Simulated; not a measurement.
# AlH7N2O: the cost of one run

All numbers below are computed with an electronic-structure code (RKS BHLYP/6-31G*).

### 1 The system as given

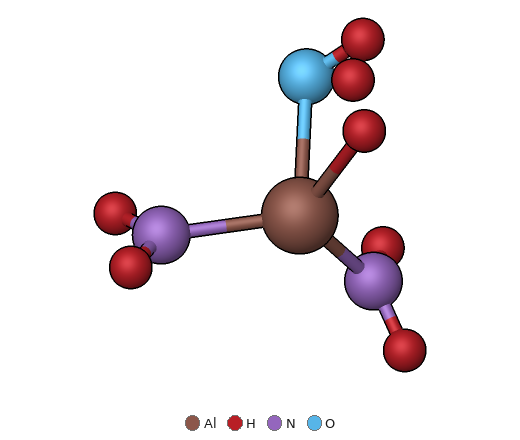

Start, viewed from a chosen angle; aluminium brown, hydrogen red, nitrogen purple, oxygen blue.

Structure file:

```xyz
11

Al    0.0000    0.0000    0.0000
H     0.0000    0.0000    1.9100
N     1.6627    0.0000   -0.9600
H     2.1293   -0.9179   -1.2118
H     2.1141    0.9179   -1.2382
N    -1.6627    0.0000   -0.9600
H    -2.3316   -0.8164   -0.8614
H    -1.9118    0.8164   -1.5886
O     0.0932    1.9717    0.6559
H     0.4919    2.0000    1.5834
H     0.0471    0.9963    1.8084
```

### 2 A restrained relaxation towards end A

Springs on the bonds that form and break draw the guess towards this end; the thresholds are loose.

The input, input.yaml:

```yaml
crystal:
  periodic: [false, false, false]
  atoms:
    - { symbol: Al, position_ang: [0.0, 0.0, 0.0] }
    - { symbol: H, position_ang: [0.0, 0.0, 1.91] }
    - { symbol: "N", position_ang: [1.6627, 0.0, -0.96] }
    - { symbol: H, position_ang: [2.1293, -0.9179, -1.2118] }
    - { symbol: H, position_ang: [2.1141, 0.9179, -1.2382] }
    - { symbol: "N", position_ang: [-1.6627, 0.0, -0.96] }
    - { symbol: H, position_ang: [-2.3316, -0.8164, -0.8614] }
    - { symbol: H, position_ang: [-1.9118, 0.8164, -1.5886] }
    - { symbol: O, position_ang: [0.0932, 1.9717, 0.6559] }
    - { symbol: H, position_ang: [0.4919, 2.0, 1.5834] }
    - { symbol: H, position_ang: [0.0471, 0.9963, 1.8084] }
basis:
  gaussian: { orbitals: "6-31G*" }
hamiltonian:
  xc: { name: BHLYP }
relax:
  f_tol: 0.15
  max_steps: 25
  restrain:
    - { distance: [0, 8], at: 2.98, k: 30.0 }
    - { distance: [10, 1], at: 1.86, k: 30.0 }
    - { distance: [0, 1], at: 1.56, k: 30.0 }
    - { distance: [10, 8], at: 1.01, k: 30.0 }
output:
  orbitals: {}
```

Launch:

```bash
dft run input.yaml --threads 1 --pin off --max-ram 2048MiB --backend cpu --events-out ev --progress --plain --runs-dir out
```

**Question.** How long does this run take on 1 thread of Arm Neoverse V1, shared host, and how much memory does it need?

About 72 s, with a peak of 0.15 GiB.
